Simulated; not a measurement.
# Cl on the Cu(100) surface

Cl atoms on one face of a Cu(100) slab of four planes, one for every four atoms of the outermost plane. The atoms were relaxed with PBE. Deeper planes are drawn paler.

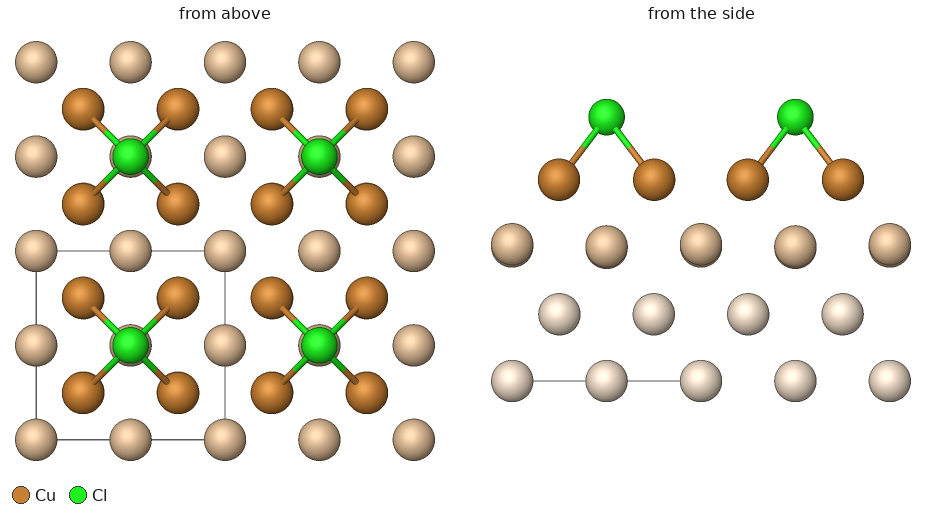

Each Cl sits in a hollow between four atoms, 1.69 Å above the outermost plane of Cu, with Cl–Cu distances of 2.49 Å. Whether another site would be lower in energy isn't told by this run.

The run (relaxation of atoms and DOS, PBE, Cu16Cl, 17 atoms, k-mesh 6×6×1, cutoff 420 eV) took 3.1 min on 4 threads of Arm Neoverse V1, shared host.
